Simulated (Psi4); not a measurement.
## Single-point calculation, with input and output: C3H2O (charge −1)

- system: C3H2O, charge −1, multiplicity 2
- method: CAM-B3LYP/def2-TZVPP, UKS (Psi4 1.11)

The geometry comes from this level: GFN2-xTB.

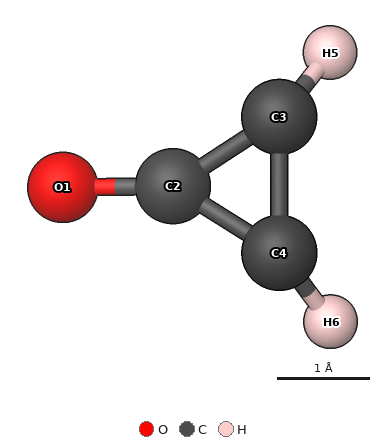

**Figure 1.** The structure (ball-and-stick view, seen on its broad side; atoms are numbered from 1 in the order of the input).

**Input (run.py)**
```python
import psi4

psi4.set_memory(1600000000)
psi4.set_num_threads(1)
psi4.core.set_output_file('c3h2o.out', False)

mol = psi4.geometry("""
-1 2
O      0.414620    -1.583530     1.109650
C      0.070660    -0.676800     0.340290
C      0.291900     0.022300    -0.866390
C     -0.838520     0.357820     0.037090
H      1.152460     0.608270    -1.201790
H     -1.091120     1.271950     0.581150
symmetry c1
""")

psi4.set_options({
    'basis': 'def2-TZVPP',
    'reference': 'uks',
    'puream': True,
    'scf_type': 'df',
    'dft_radial_points': 99,
    'dft_spherical_points': 590,
    'maxiter': 100,
})

result = psi4.energy("cam-b3lyp")
print('E =', round(result, 9))
```

Launch command:
```bash
python run.py
```

**The program's output**
```
=> Loading Basis Set <=

    Name: DEF2-TZVPP
    Role: ORBITAL
    Keyword: BASIS

         ---------------------------------------------------------
                                   SCF
                              UKS Reference
                        1 Threads,   1525 MiB Core
         ---------------------------------------------------------

  ==> Geometry <==

    Molecular point group: c1
    Full point group: C1

    Geometry (in Angstrom), charge = -1, multiplicity = 2:

       Center              X                  Y                   Z               Mass
    ------------   -----------------  -----------------  -----------------  -----------------
         O            0.396436307739    -1.083745290780     0.901262242060    15.994914619570
         C            0.052476307739    -0.177015290780     0.131902242060    12.000000000000
         C            0.273716307739     0.522084709220    -1.074777757940    12.000000000000
         C           -0.856703692261     0.857604709220    -0.171297757940    12.000000000000
         H            1.134276307739     1.108054709220    -1.410177757940     1.007825032230
         H           -1.109303692261     1.771734709220     0.372762242060     1.007825032230

  Running in c1 symmetry.

  Rotational constants: A =      0.91011  B =      0.27012  C =      0.21315 [cm^-1]
  Rotational constants: A =  27284.40951  B =   8097.93191  C =   6390.18109 [MHz]
  Nuclear repulsion =   94.329176077235644

  Charge       = -1
  Multiplicity = 2
  Electrons    = 29
  Nalpha       = 15
  Nbeta        = 14

  ==> Algorithm <==

  SCF Algorithm Type is DF.
  DIIS enabled.
  MOM disabled.
  Fractional occupation disabled.
  Guess Type is SAD.
  Energy threshold   = 1.00e-06
  Density threshold  = 1.00e-06
  Integral threshold = 1.00e-12

  ==> Primary Basis <==

  Basis Set: DEF2-TZVPP
    Blend: DEF2-TZVPP
    Number of shells: 56
    Number of basis functions: 152
    Number of Cartesian functions: 174
    Spherical Harmonics?: true
    Max angular momentum: 3

  ==> DFT Potential <==

   => LibXC <=

    Version 7.1.2

   => Composite Functional: CAM-B3LYP <=

    CAM-B3LYP Hyb-GGA Exchange-Correlation Functional

    Deriv               =              1
    GGA                 =           TRUE
    Meta                =          FALSE

    Exchange Hybrid     =           TRUE
    MP2 Hybrid          =          FALSE

   => Exchange Functionals <=

    0.3500         Becke 88 [omega = 0.3300]
    0.4600   Short-range recipe for B88 functional - erf [omega = 0.3300]

   => Exact (HF) Exchange <=

    0.4600            HF,LR [omega = 0.3300]
    0.1900               HF

   => Correlation Functionals <=

    0.1900   Vosko, Wilk & Nusair (VWN5)
    0.8100   Lee, Yang & Parr

   => LibXC Density Thresholds  <==

    XC_HYB_GGA_XC_CAM_B3LYP:  1.00E-14

   => Molecular Quadrature <=

    Radial Scheme          =       TREUTLER
    Pruning Scheme         =           NONE
    Nuclear Scheme         =       TREUTLER

    Blocking Scheme        =         OCTREE
    BS radius alpha        =              1
    Pruning alpha          =              1
    Radial Points          =             99
    Spherical Points       =            590
    Total Points           =         334870
    Total Blocks           =           2461
    Max Points             =            256
    Max Functions          =            149
    Weights Tolerance      =       1.00E-15

   => Loading Basis Set <=

    Name: (DEF2-TZVPP AUX)
    Role: JKFIT
    Keyword: DF_BASIS_SCF

  ==> Integral Setup <==

  DFHelper Memory: AOs need 0.179 GiB; user supplied 0.179 GiB.
  SCF_SUBTYPE=INCORE selected. In-core MEM_DF algorithm will be used.
  Using in-core AOs.

  ==> MemDFJK: Density-Fitted J/K Matrices <==

    J tasked:                   Yes
    K tasked:                   Yes
    wK tasked:                  Yes
    Omega:                3.300E-01
    Memory [MiB]:               183
    Algorithm:                 Core
    Schwarz Cutoff:           1E-12
    Mask sparsity (%):       0.7791
    Fitting Condition:        1E-10

   => Auxiliary Basis Set <=

  Basis Set: (DEF2-TZVPP AUX)
    Blend: DEF2-UNIVERSAL-JKFIT
    Number of shells: 112
    Number of basis functions: 338
    Number of Cartesian functions: 400
    Spherical Harmonics?: true
    Max angular momentum: 4

  Cached 50.0% of DFT collocation blocks in 0.608 [GiB].

  Minimum eigenvalue in the overlap matrix is 1.6088459234E-04.
  Reciprocal condition number of the overlap matrix is 2.0831271175E-05.
    Using symmetric orthogonalization.

  ==> Pre-Iterations <==

  SCF Guess: Superposition of Atomic Densities via on-the-fly atomic UHF (no occupation information).

   -------------------------
    Irrep   Nso     Nmo
   -------------------------
     A        152     152
   -------------------------
    Total     152     152
   -------------------------

  ==> Iterations <==

                           Total Energy        Delta E     RMS |[F,P]|

   @DF-UKS iter SAD:  -189.95381867588725   -1.89954e+02   0.00000e+00
   @DF-UKS iter   1:  -190.29827772749704   -3.44459e-01   5.34732e-03 DIIS/ADIIS
   @DF-UKS iter   2:  -190.29592894305785    2.34878e-03   5.63118e-03 DIIS/ADIIS
   @DF-UKS iter   3:  -190.61254863104872   -3.16620e-01   7.82142e-04 DIIS/ADIIS
   @DF-UKS iter   4:  -190.61684748441405   -4.29885e-03   3.77993e-04 DIIS/ADIIS
   @DF-UKS iter   5:  -190.61827653342289   -1.42905e-03   4.72711e-05 DIIS
   @DF-UKS iter   6:  -190.61833433491108   -5.78015e-05   2.94766e-05 DIIS
   @DF-UKS iter   7:  -190.61835647464127   -2.21397e-05   1.08084e-05 DIIS
   @DF-UKS iter   8:  -190.61836329626050   -6.82162e-06   4.61858e-06 DIIS
   @DF-UKS iter   9:  -190.61836443320863   -1.13695e-06   1.54741e-06 DIIS
   @DF-UKS iter  10:  -190.61836459527208   -1.62063e-07   5.64488e-07 DIIS
  Energy and wave function converged.

  ==> Post-Iterations <==

   Electrons on quadrature grid:
      Nalpha   =   15.0000001250 ; deviation = 1.250e-07
      Nbeta    =   14.0000000219 ; deviation = 2.194e-08
      Ntotal   =   29.0000001470 ; deviation = 1.470e-07

   @Spin Contamination Metric:   1.901005311E-02
   @S^2 Expected:                7.500000000E-01
   @S^2 Observed:                7.690100531E-01
   @S   Expected:                5.000000000E-01
   @S   Observed:                5.000000000E-01

    Orbital Energies [Eh]
    ---------------------

    Alpha Occupied:

       1A    -18.950875     2A    -10.107284     3A    -10.031869
       4A    -10.031592     5A     -0.875134     6A     -0.723985
       7A     -0.443374     8A     -0.389150     9A     -0.314517
      10A     -0.261136    11A     -0.256063    12A     -0.180665
      13A     -0.125082    14A     -0.087096    15A     -0.001247

    Alpha Virtual:

      16A      0.260205    17A      0.292168    18A      0.298841
      19A      0.345619    20A      0.379324    21A      0.381889
      22A      0.422910    23A      0.456548    24A      0.465938
      25A      0.505326    26A      0.513286    27A      0.528536
      28A      0.557300    29A      0.576570    30A      0.617503
      31A      0.626276    32A      0.641907    33A      0.659651
      34A      0.665621    35A      0.706831    36A      0.777221
      37A      0.805956    38A      0.859327    39A      0.911216
      40A      0.970553    41A      1.012733    42A      1.023889
      43A      1.102721    44A      1.133331    45A      1.148024
      46A      1.149222    47A      1.180746    48A      1.213501
      49A      1.256772    50A      1.298643    51A      1.346023
      52A      1.378571    53A      1.403438    54A      1.432689
      55A      1.461208    56A      1.487949    57A      1.608186
      58A      1.618481    59A      1.626162    60A      1.658070
      61A      1.736067    62A      1.741055    63A      1.776345
      64A      1.841983    65A      1.898920    66A      1.904080
      67A      1.993591    68A      1.994900    69A      2.063359
      70A      2.124521    71A      2.235286    72A      2.325643
      73A      2.398446    74A      2.406014    75A      2.490642
      76A      2.492015    77A      2.534736    78A      2.683827
      79A      2.730398    80A      2.803109    81A      2.843090
      82A      2.868966    83A      2.905137    84A      2.955351
      85A      3.001459    86A      3.037421    87A      3.118697
      88A      3.129131    89A      3.148392    90A      3.181298
      91A      3.268835    92A      3.288104    93A      3.316366
      94A      3.324920    95A      3.335213    96A      3.378911
      97A      3.379550    98A      3.394435    99A      3.449654
     100A      3.491760   101A      3.563798   102A      3.584139
     103A      3.616984   104A      3.625609   105A      3.691542
     106A      3.712841   107A      3.807111   108A      3.864040
     109A      3.918581   110A      3.925096   111A      3.949896
     112A      4.031472   113A      4.087329   114A      4.141817
     115A      4.207723   116A      4.225223   117A      4.344870
     118A      4.385631   119A      4.477078   120A      4.484819
     121A      4.538844   122A      4.589709   123A      4.628760
     124A      4.636817   125A      4.671093   126A      5.036954
     127A      5.127163   128A      5.184634   129A      5.254584
     130A      5.284102   131A      5.308714   132A      5.396169
     133A      5.446230   134A      5.492478   135A      5.494316
     136A      5.555985   137A      5.621716   138A      5.799943
     139A      5.928371   140A      6.010458   141A      6.631352
     142A      6.655889   143A      6.681987   144A      6.706857
     145A      6.897301   146A      7.133994   147A      7.225866
     148A      7.384195   149A     22.976550   150A     23.019176
     151A     23.661399   152A     44.151716

    Beta Occupied:

       1A    -18.951898     2A    -10.107795     3A    -10.023678
       4A    -10.023352     5A     -0.876488     6A     -0.716118
       7A     -0.421529     8A     -0.379723     9A     -0.313291
      10A     -0.251602    11A     -0.247260    12A     -0.170872
      13A     -0.093115    14A     -0.079190

    Beta Virtual:

      15A      0.218093    16A      0.268013    17A      0.294925
      18A      0.299670    19A      0.345674    20A      0.383715
      21A      0.387745    22A      0.428842    23A      0.470567
      24A      0.476678    25A      0.507103    26A      0.518246
      27A      0.533312    28A      0.573774    29A      0.579545
      30A      0.625409    31A      0.633693    32A      0.645493
      33A      0.670159    34A      0.671161    35A      0.708566
      36A      0.788612    37A      0.806398    38A      0.871660
      39A      0.915538    40A      0.979371    41A      1.018205
      42A      1.033996    43A      1.105632    44A      1.143652
      45A      1.151952    46A      1.155261    47A      1.194692
      48A      1.218454    49A      1.263885    50A      1.309610
      51A      1.350322    52A      1.392013    53A      1.420195
      54A      1.441290    55A      1.471661    56A      1.492866
      57A      1.617727    58A      1.625772    59A      1.635211
      60A      1.674978    61A      1.744770    62A      1.758341
      63A      1.781741    64A      1.847334    65A      1.903964
      66A      1.916894    67A      1.998882    68A      2.000969
      69A      2.070020    70A      2.137036    71A      2.240481
      72A      2.325776    73A      2.405569    74A      2.410771
      75A      2.495034    76A      2.500047    77A      2.535264
      78A      2.694978    79A      2.739233    80A      2.816768
      81A      2.849443    82A      2.877072    83A      2.916212
      84A      2.968191    85A      3.005582    86A      3.044263
      87A      3.121765    88A      3.140245    89A      3.159750
      90A      3.185663    91A      3.275468    92A      3.300992
      93A      3.330537    94A      3.336518    95A      3.348487
      96A      3.387552    97A      3.403873    98A      3.407822
      99A      3.462780   100A      3.500766   101A      3.581977
     102A      3.587227   103A      3.630630   104A      3.638443
     105A      3.709708   106A      3.717954   107A      3.821462
     108A      3.872958   109A      3.923865   110A      3.931616
     111A      3.958949   112A      4.039938   113A      4.096639
     114A      4.149333   115A      4.219072   116A      4.234551
     117A      4.350395   118A      4.391637   119A      4.483302
     120A      4.494523   121A      4.548495   122A      4.595598
     123A      4.639045   124A      4.651566   125A      4.676774
     126A      5.051152   127A      5.132611   128A      5.196440
     129A      5.261401   130A      5.287699   131A      5.319101
     132A      5.405389   133A      5.454409   134A      5.492094
     135A      5.493846   136A      5.566422   137A      5.628315
     138A      5.806841   139A      5.927798   140A      6.011759
     141A      6.628757   142A      6.652697   143A      6.681446
     144A      6.703363   145A      6.898260   146A      7.130429
     147A      7.226390   148A      7.383044   149A     22.986378
     150A     23.029155   151A     23.661137   152A     44.150682

    Final Occupation by Irrep:
              A
    DOCC [    14 ]
    SOCC [     1 ]
    NA   [    15 ]
    NB   [    14 ]

  @DF-UKS Final Energy:  -190.61836459527208

   => Energetics <=

    Nuclear Repulsion Energy =             94.3291760772356440
    One-Electron Energy =                -451.6226783424432369
    Two-Electron Energy =                 185.4386596291596447
    DFT Exchange-Correlation Energy =     -18.7635219592241036
    Empirical Dispersion Energy =           0.0000000000000000
    VV10 Nonlocal Energy =                  0.0000000000000000
    Total Energy =                       -190.6183645952720838

  UHF NO Occupations:
  HONO-2 :   13  A 1.9997197
  HONO-1 :   14  A 1.9910957
  HONO-0 :   15  A 1.0000000
  LUNO+0 :   16  A 0.0089043
  LUNO+1 :   17  A 0.0002803
  LUNO+2 :   18  A 0.0001172
  LUNO+3 :   19  A 0.0001022

Computation Completed

Properties will be evaluated at   0.000000,   0.000000,   0.000000 [a0]

Properties computed using the SCF density matrix

 Multipole Moments:

 ------------------------------------------------------------------------------------
     Multipole            Electronic (a.u.)      Nuclear  (a.u.)        Total (a.u.)
 ------------------------------------------------------------------------------------

 L = 1.  Multiply by 2.5417464519 to convert [e a0] to [Debye]
 Dipole X            :          0.2297488            0.0253159            0.2550647
 Dipole Y            :         -2.1146638            2.6945073            0.5798435
 Dipole Z            :          1.0801890           -0.9682148            0.1119742
 Magnitude           :                                                    0.6432843

 ------------------------------------------------------------------------------------

	total time  =         37 seconds =       0.62 minutes
```

**Results in brief**

```json
{"quantity": "outcome", "value": "converged"}
{"quantity": "total energy", "value": "−190.618365 hartree"}
{"quantity": "basis functions", "value": "152"}
{"quantity": "⟨S²⟩", "value": "0.769"}
{"quantity": "hardware", "value": "1 thread of Intel Xeon @ 2.90GHz (Ice Lake), 192 GiB of memory available, shared host"}
{"quantity": "wall time", "value": "38 s"}
{"quantity": "peak memory", "value": "1 GiB"}
```
